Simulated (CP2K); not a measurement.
# CrO3 (chromic anhydride) at PBE/def2-SVP

Aim: the energy change on altering one bond length of CrO3 (chromic anhydride) at PBE/def2-SVP, from 2 runs. 

The calculation is run with CP2K 2026.2.

### 1 The molecule

CrO3: 4 atoms, total charge 0, spin state singlet. SMILES: `[O]=[Cr](=[O])=[O]`. Geometry: relaxed at PBE0-D4/def2-TZVP.

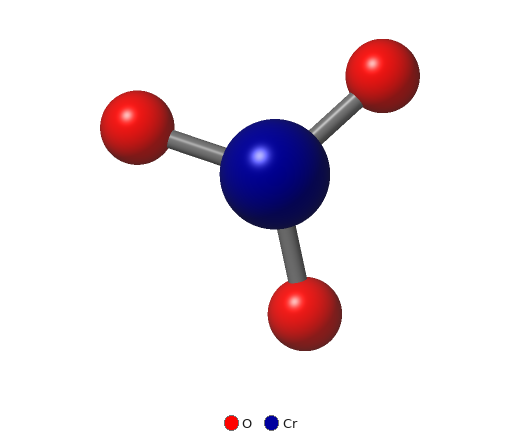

The structure, seen from a chosen angle (oxygen red, chromium blue).

### 2 The energy at PBE/def2-SVP

run.inp

```
&GLOBAL
    PROJECT run
    RUN_TYPE ENERGY
    PRINT_LEVEL MEDIUM
&END

&FORCE_EVAL
    METHOD QUICKSTEP
    &DFT
        BASIS_SET_FILE_NAME ./def2_svp.basis
        POTENTIAL_FILE_NAME POTENTIAL
        &QS
            METHOD GAPW
            EPS_DEFAULT 1.0E-10
        &END
        &MGRID
            CUTOFF 280
            REL_CUTOFF 50
            NGRIDS 4
        &END
        &POISSON
            PERIODIC NONE
            POISSON_SOLVER MULTIPOLE
        &END
        &SCF
            SCF_GUESS ATOMIC
            EPS_SCF 1.0E-05
            MAX_SCF 40
            &OT
                MINIMIZER DIIS
                PRECONDITIONER FULL_ALL
            &END
            &OUTER_SCF
                EPS_SCF 1.0E-05
                MAX_SCF 5
            &END
        &END
        &XC
            &XC_FUNCTIONAL
                &GGA_X_PBE
                &END
                &GGA_C_PBE
                &END
            &END
        &END
        &PRINT
            &MOMENTS
                PERIODIC F
                REFERENCE COM
                MAX_MOMENT 1
            &END
            &MO_CUBES
                NLUMO 2
                NHOMO -1
                WRITE_CUBE F
            &END
            &LOWDIN ON
            &END
            &HIRSHFELD OFF
            &END
            &MO_MOLDEN ON
                NDIGITS 8
                NLUMO 2
            &END
        &END
    &END
    &SUBSYS
        &CELL
            ABC 9.6 8.5 9
            PERIODIC NONE
        &END
        &COORD
            O     -1.163680    -0.584640     0.796540
            Cr     0.035750     0.194420     0.166920
            O      1.408990    -0.550380     0.205610
            O     -0.281060     0.940610    -1.169070
        &END
        &TOPOLOGY
            &CENTER_COORDINATES
            &END
        &END
        &KIND O
            BASIS_SET def2-SVP
            POTENTIAL ALL
            LEBEDEV_GRID 194
            RADIAL_GRID 100
        &END
        &KIND Cr
            BASIS_SET def2-SVP
            POTENTIAL ALL
            LEBEDEV_GRID 194
            RADIAL_GRID 100
        &END
    &END
&END
```

Command:

```bash
$ OMP_NUM_THREADS=1 cp2k.psmp -i run.inp -o run.out
```

The program printed (excerpt; [...] marks lines left out):

```text
CP2K| version string:                                       CP2K version 2026.2
[...]
 GLOBAL| Method name                                                        CP2K
[...]
 GLOBAL| Run type                                                         ENERGY
[...]
 DFT| Spin restricted Kohn-Sham (RKS) calculation                            RKS
 DFT| Multiplicity                                                             1
[...]
 DFT| Charge                                                                   0
[...]
 FUNCTIONAL| GGA_X_PBE:
[...]
 FUNCTIONAL| GGA_C_PBE:
[...]
 QS| Method:                                                                GAPW
[...]
 QS| Density cutoff [a.u.]:                                                140.0
[...]
 QS| Relative density cutoff [a.u.]:                                        25.0
[...]
                             - Atoms:                                          4
[...]
                             - Spherical basis functions:                     73
[...]
 Number of electrons:                                                         48
[...]
     1 OT DIIS     0.15E+00    0.8     0.66238632     -1176.4692837344 -1.18E+03
[...]
    19 OT DIIS     0.15E+00    0.9     0.00000363     -1269.4259231935 -9.42E-08
  *** SCF run converged in    19 steps ***
[...]
  Overlap energy of the core charge distribution:               0.00000000642028
  Self energy of the core charge distribution:               -657.88333382348071
  Core Hamiltonian energy:                                   -648.15527814041957
  Hartree energy:                                             114.37255190635642
  Exchange-correlation energy:                                -22.13758757550814
[...]
                     Mulliken Population Analysis
 #  Atom  Element  Kind  Atomic population                           Net charge
       1     O        1          8.331217                             -0.331217
       2     Cr       2         23.007125                              0.992875
       3     O        1          8.330581                             -0.330581
       4     O        1          8.331077                             -0.331077
 # Total charge                             48.000000                 -0.000000
[...]
  Dipole moment [Debye]
    X=  0.3749128E+00 Y=  0.2034867E+01 Z=  0.1737860E+01  Total=      2.7021103
[...]
 HOMO - LUMO gap [eV] :    1.526869
 ENERGY| Total FORCE_EVAL ( QS ) energy [hartree]          -1269.425923193501831
[...]
```

Wall time 53 s (1 thread of Arm Neoverse V1, shared host); peak memory 0.48 GiB.

### 3 The distorted shape at the same level

qs.inp

```
&GLOBAL
   PROJECT qs
   RUN_TYPE ENERGY
   PRINT_LEVEL MEDIUM
&END GLOBAL

&FORCE_EVAL
   METHOD Quickstep
   &DFT
      BASIS_SET_FILE_NAME ./def2_svp.basis
      POTENTIAL_FILE_NAME POTENTIAL
      CHARGE 0
      MULTIPLICITY 1
      &QS
         METHOD GAPW
         EPS_DEFAULT 1.0E-10
      &END QS
      &MGRID
         CUTOFF 280
         REL_CUTOFF 50
         NGRIDS 4
      &END MGRID
      &POISSON
         PERIODIC NONE
         POISSON_SOLVER MULTIPOLE
      &END POISSON
      &SCF
         SCF_GUESS ATOMIC
         EPS_SCF 1.0E-05
         MAX_SCF 40
         &OT ON
            MINIMIZER DIIS
            PRECONDITIONER FULL_ALL
         &END OT
         &OUTER_SCF
            EPS_SCF 1.0E-05
            MAX_SCF 5
         &END OUTER_SCF
      &END SCF
      &XC
         &XC_FUNCTIONAL
            &GGA_X_PBE
            &END GGA_X_PBE
            &GGA_C_PBE
            &END GGA_C_PBE
         &END XC_FUNCTIONAL
      &END XC
      &PRINT
         &MOMENTS
            PERIODIC F
            REFERENCE COM
            MAX_MOMENT 1
         &END MOMENTS
         &MO_CUBES
            NLUMO 2
            NHOMO -1
            WRITE_CUBE F
         &END MO_CUBES
         &LOWDIN ON
         &END LOWDIN
         &HIRSHFELD OFF
         &END HIRSHFELD
      &END PRINT
   &END DFT
   &SUBSYS
      &CELL
         ABC [angstrom] 9.8 8.6 9.1
         PERIODIC NONE
      &END CELL
      &COORD
         O     -1.343603    -0.701504     0.890987
         Cr     0.035750     0.194420     0.166920
         O      1.408990    -0.550380     0.205610
         O     -0.281060     0.940610    -1.169070
      &END COORD
      &TOPOLOGY
         &CENTER_COORDINATES
         &END CENTER_COORDINATES
      &END TOPOLOGY
      &KIND O
         BASIS_SET def2-SVP
         POTENTIAL ALL
         LEBEDEV_GRID 194
         RADIAL_GRID 100
      &END KIND
      &KIND Cr
         BASIS_SET def2-SVP
         POTENTIAL ALL
         LEBEDEV_GRID 194
         RADIAL_GRID 100
      &END KIND
   &END SUBSYS
&END FORCE_EVAL
```

Command:

```bash
$ OMP_NUM_THREADS=1 cp2k.psmp -i qs.inp > qs.out 2>&1
```

The program printed (excerpt; [...] marks lines left out):

```text
CP2K| version string:                                       CP2K version 2026.2
[...]
 GLOBAL| Method name                                                        CP2K
[...]
 GLOBAL| Run type                                                         ENERGY
[...]
 DFT| Spin restricted Kohn-Sham (RKS) calculation                            RKS
 DFT| Multiplicity                                                             1
[...]
 DFT| Charge                                                                   0
[...]
 FUNCTIONAL| GGA_X_PBE:
[...]
 FUNCTIONAL| GGA_C_PBE:
[...]
 QS| Method:                                                                GAPW
[...]
 QS| Density cutoff [a.u.]:                                                140.0
[...]
 QS| Relative density cutoff [a.u.]:                                        25.0
[...]
                             - Atoms:                                          4
[...]
                             - Spherical basis functions:                     73
[...]
 Number of electrons:                                                         48
[...]
     1 OT DIIS     0.15E+00    0.8     0.68083391     -1172.1696751389 -1.17E+03
[...]
    23 OT DIIS     0.15E+00    0.9     0.00000928     -1269.3982360356 -7.49E-08
  *** SCF run converged in    23 steps ***
[...]
  Overlap energy of the core charge distribution:               0.00000000428105
  Self energy of the core charge distribution:               -657.88333382348071
  Core Hamiltonian energy:                                   -648.51463536168137
  Hartree energy:                                             114.68804894991784
  Exchange-correlation energy:                                -22.00744264964460
[...]
                     Mulliken Population Analysis
 #  Atom  Element  Kind  Atomic population                           Net charge
       1     O        1          8.341035                             -0.341035
       2     Cr       2         23.042506                              0.957494
       3     O        1          8.307916                             -0.307916
       4     O        1          8.308543                             -0.308543
 # Total charge                             48.000000                 -0.000000
[...]
  Dipole moment [Debye]
    X=  0.1062134E+01 Y=  0.2413708E+01 Z=  0.1302350E+01  Total=      2.9411271
[...]
 HOMO - LUMO gap [eV] :    0.807714
 ENERGY| Total FORCE_EVAL ( QS ) energy [hartree]          -1269.398236035631271
[...]
```

Run time: 56 s. Hardware: 1 thread of Arm Neoverse V1, shared host; peak memory 0.48 GiB.

### 4 Outcome

Level: PBE/def2-SVP.

| quantity | value |
| --- | --- |
| first shape: total energy | -1269.42592 Eh |
| first shape: dipole moment | 2.70 D |
| first shape: HOMO energy | -7.43 eV |
| first shape: LUMO energy | -5.90 eV |
| first shape: HOMO–LUMO gap | 1.53 eV |
| distorted shape: total energy | -1269.39824 Eh |
| distorted shape: dipole moment | 2.94 D |
| distorted shape: HOMO energy | -7.01 eV |
| distorted shape: LUMO energy | -6.20 eV |
| distorted shape: HOMO–LUMO gap | 0.81 eV |
| energy change with the O1–Cr2 bond stretched from 1.563 to 1.797 Å | 0.753 eV |

In words: With the O1–Cr2 bond stretched from 1.563 to 1.797 Å the energy rises by 0.75 eV (72.7 kJ/mol). The first shape isn't relaxed at this level, so the change isn't measured from a minimum.
